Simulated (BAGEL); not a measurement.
# [CF2]+ (SMILES F[C+]F) at UHF/STO-3G (density fitting with cc-pvqz-jkfit)

What is the energy change on altering one bond length of [CF2]+ at UHF/STO-3G (density fitting with cc-pvqz-jkfit)? 

Program for the calculation: BAGEL 1.2.2.

3 further runs of the same task are left out: 3 set aside as unsound or not needed.

## 1. Starting point

[CF2]+: 3 atoms, total charge +1, spin state doublet. SMILES: `F[C+]F`. Geometry: relaxed at PBE0-D4/def2-TZVP.

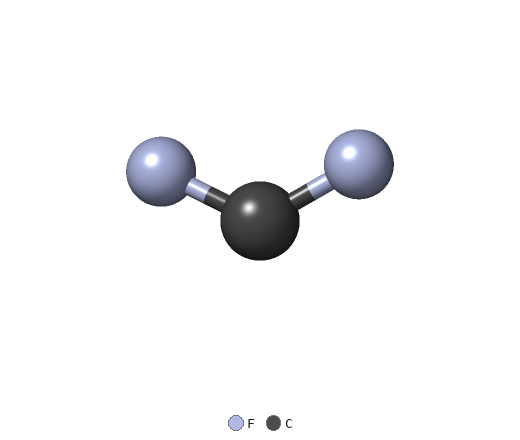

Viewed from a chosen angle; fluorine light blue, carbon dark grey.

## 2. A single-point energy at UHF/STO-3G (density fitting with cc-pvqz-jkfit)

Contents of job.json:

```json
{ "bagel" : [

{
  "title" : "molecule",
  "basis" : "sto-3g",
  "df_basis" : "cc-pvqz-jkfit",
  "angstrom" : true,
  "geometry" : [
    { "atom" : "F", "xyz" : [    0.379110,    0.972980,    0.316190 ] },
    { "atom" : "C", "xyz" : [    0.275710,   -0.221360,    0.127270 ] },
    { "atom" : "F", "xyz" : [   -0.654830,   -0.751620,   -0.443470 ] }
  ]
},
{ "title" : "uhf", "charge" : 1, "nopen" : 1 },
{ "title" : "print", "file" : "orbitals.molden", "orbitals" : true }

]}
```

Launch:

```console
$ BAGEL_NUM_THREADS=1 BAGEL job.json > job.out
```

Output:

```text
* using 1 threads per process

  ===============================================================
  ===============================================================

  *** Geometry ***

  { "atom" : "F", "xyz" : [      0.716414,      1.838666,      0.597513 ] },
  { "atom" : "C", "xyz" : [      0.521016,     -0.418310,      0.240505 ] },
  { "atom" : "F", "xyz" : [     -1.237449,     -1.420356,     -0.838037 ] },

  Number of auxiliary basis functions:      318

  Since a DF basis is specified, we compute 2- and 3-index integrals:
    o Being stored without compression. Storage requirement is 0.001 GB

  Number of basis functions:       15
  Number of electrons      :       24

    * METHOD: MOLECULE                             0.06

  *** Open-shell HF ***

  === Nuclear Repulsion ===
    67.0332566934

      * DIIS with orbital gradients will be used.

  === UHF iteration (sto-3g) ===
      0       -233.00907694          0.06684967           0.01
      1       -233.08087308          0.02648121           0.01
      2       -233.09084870          0.01041443           0.01
      3       -233.09256584          0.00236476           0.01
      4       -233.09310639          0.00061760           0.01
      5       -233.09317713          0.00019665           0.01
      6       -233.09318900          0.00005082           0.01
      7       -233.09318978          0.00001270           0.01
      8       -233.09318986          0.00000437           0.01
      9       -233.09318987          0.00000065           0.01
     10       -233.09318988          0.00000034           0.01
     11       -233.09318988          0.00000010           0.01
     12       -233.09318988          0.00000003           0.01
     13       -233.09318988          0.00000001           0.01
    * SCF iteration converged.

    * S^2 (UHF) is 0.7573

    * Permanent dipole moment:
           (   -0.304903,     0.244799,    -0.140748) a.u.

    * METHOD: UHF                                  0.10

    * METHOD: PRINT                                0.00

  ===============================================================
```

Run time: 0.66 s. Hardware: 1 thread of AMD EPYC 7R43 (Zen 3), shared host; peak memory 0.15 GiB.

## 3. The distorted shape, same level

Contents of input.json:

```json
{ "bagel": [

{
  "title": "molecule",
  "basis": "sto-3g",
  "df_basis": "cc-pvqz-jkfit",
  "angstrom": true,
  "geometry": [
    { "atom": "F", "xyz": [       1.123558,       1.397197,       0.772792 ] },
    { "atom": "C", "xyz": [       1.020158,       0.202857,       0.583872 ] },
    { "atom": "F", "xyz": [      -0.654830,      -0.751620,      -0.443470 ] }
  ]
},

{ "title": "uhf", "charge": 1, "nopen": 1 },

{ "title": "print", "file": "orbitals.molden", "orbitals": true }

]}
```

Launch:

```console
$ BAGEL_NUM_THREADS=1 BAGEL input.json > input.out
```

Output:

```text
* using 1 threads per process

  ===============================================================
  ===============================================================

  *** Geometry ***

  { "atom" : "F", "xyz" : [      2.123217,      2.640320,      1.460365 ] },
  { "atom" : "C", "xyz" : [      1.927819,      0.383344,      1.103358 ] },
  { "atom" : "F", "xyz" : [     -1.237449,     -1.420356,     -0.838037 ] },

  Number of auxiliary basis functions:      318

  Since a DF basis is specified, we compute 2- and 3-index integrals:
    o Being stored without compression. Storage requirement is 0.001 GB

  Number of basis functions:       15
  Number of electrons      :       24

    * METHOD: MOLECULE                             0.07

  *** Open-shell HF ***

  === Nuclear Repulsion ===
    50.7133791283

      * DIIS with orbital gradients will be used.

  === UHF iteration (sto-3g) ===
      0       -232.43656400          0.09663359           0.01
      1       -226.82952784          0.36731773           0.01
      2       -232.05568086          0.08252479           0.01
      3       -227.93258451          0.47494781           0.00
      4       -231.17431330          0.41372696           0.01
      5       -231.48228804          0.34892865           0.01
      6       -230.61002591          0.30253065           0.01
      7       -229.92744034          0.27493351           0.01
      8       -230.42915460          0.29366698           0.01
      9       -230.44761794          0.26645134           0.01
     10       -232.15326739          0.06934079           0.01
     11       -231.01762005          0.29519129           0.01
     12       -231.03687499          0.26127244           0.01
     13       -231.62453159          0.18608493           0.01
     14       -232.77753343          0.07468592           0.01
     15       -232.89443111          0.06908213           0.01
     16       -232.92340875          0.05760081           0.00
     17       -233.01749952          0.00963163           0.00
     18       -233.02829793          0.00788554           0.00
     19       -233.03462068          0.00180293           0.00
     20       -233.03536681          0.00063194           0.00
     21       -233.03560538          0.00052433           0.00
     22       -233.03580260          0.00050476           0.00
     23       -233.03612040          0.00046224           0.00
     24       -233.03597488          0.00110694           0.00
     25       -233.03643588          0.00047135           0.01
     26       -233.03623914          0.00064951           0.01
     27       -233.03655531          0.00028222           0.01
     28       -233.03660898          0.00029600           0.00
     29       -233.03668417          0.00006284           0.01
     30       -233.03666364          0.00004320           0.00
     31       -233.03668149          0.00003990           0.00
     32       -233.03668886          0.00004225           0.01
     33       -233.03668396          0.00004060           0.00
     34       -233.03668109          0.00003931           0.00
     35       -233.03667934          0.00004059           0.00
     36       -233.03668366          0.00004061           0.00
     37       -233.03668700          0.00004130           0.00
     38       -233.03669379          0.00004271           0.00
     39       -233.03667599          0.00004179           0.00
     40       -233.03667324          0.00003956           0.00
     41       -233.03667544          0.00004165           0.00
     42       -233.03669417          0.00004141           0.00
     43       -233.03668658          0.00004294           0.00
     44       -233.03670239          0.00004196           0.00
     45       -233.03671117          0.00003998           0.00
     46       -233.03672561          0.00003855           0.00
     47       -233.03682487          0.00002203           0.00
     48       -233.03682079          0.00002824           0.00
     49       -233.03685759          0.00002136           0.00
     50       -233.03685741          0.00001709           0.00
     51       -233.03685842          0.00001862           0.00
     52       -233.03685155          0.00000941           0.00
     53       -233.03685321          0.00000900           0.00
     54       -233.03685344          0.00000951           0.00
     55       -233.03686033          0.00000521           0.00
     56       -233.03686013          0.00000487           0.00
     57       -233.03686036          0.00000149           0.00
     58       -233.03686042          0.00000064           0.00
     59       -233.03686044          0.00000021           0.00
     60       -233.03686045          0.00000011           0.00
     61       -233.03686045          0.00000009           0.00
     62       -233.03686045          0.00000004           0.00
     63       -233.03686045          0.00000001           0.00
     64       -233.03686045          0.00000001           0.00
     65       -233.03686045          0.00000001           0.00
    * SCF iteration converged.

    * S^2 (UHF) is 0.7669

    * Permanent dipole moment:
           (   -0.813552,    -0.489795,    -0.501882) a.u.

    * METHOD: UHF                                  0.34

    * METHOD: PRINT                                0.00

  ===============================================================
```

It took 0.95 s on 1 thread of AMD EPYC 7R43 (Zen 3), shared host; peak memory 0.15 GiB.

## 4. Summary of results

Level: UHF/STO-3G (density fitting with cc-pvqz-jkfit).

| quantity | value |
| --- | --- |
| first shape: total energy | -233.09319 Eh |
| first shape: ⟨S²⟩ | 0.757 |
| distorted shape: total energy | -233.03686 Eh |
| distorted shape: ⟨S²⟩ | 0.767 |
| energy change with the C2–F3 bond stretched from 1.214 to 2.185 Å | 1.533 eV |

**Reading.** With the C2–F3 bond stretched from 1.214 to 2.185 Å the energy rises by 1.53 eV (148 kJ/mol). The first shape isn't relaxed at this level, so the change isn't measured from a minimum. The minimal basis adds a large error of its own.
